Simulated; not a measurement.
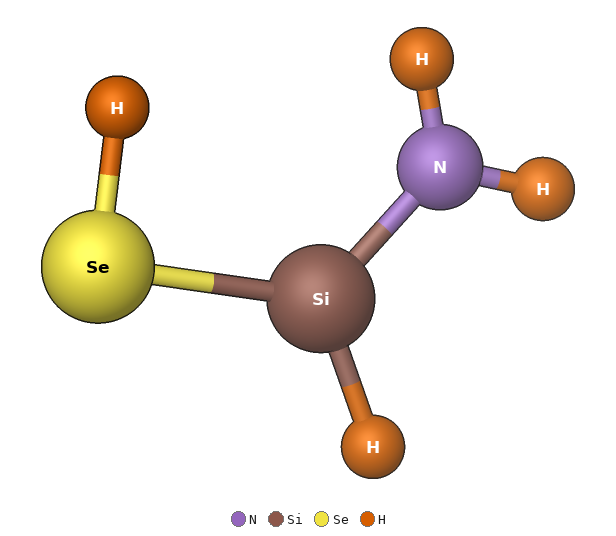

Ball-and-stick drawing of a structure.

State: charge +1, singlet. The computed structure is the end point of a PBE-D4/def2-SVP optimisation. No frequency run is at hand to confirm it as a minimum.

Give the formula.

H₄NSeSi⁺, 7 atoms: 4 hydrogen, 1 nitrogen, 1 selenium and 1 silicon.

How many atoms are distinct by symmetry?

7: 1 N, 1 Si, 1 Se, 1 H, 1 H, 1 H, 1 H.

Time and hardware: the calculation behind this (7 atoms in its input) took 8 s on 2 threads of Intel Xeon Platinum 8488C. The host was shared, so the time is rough. The program was a development build.
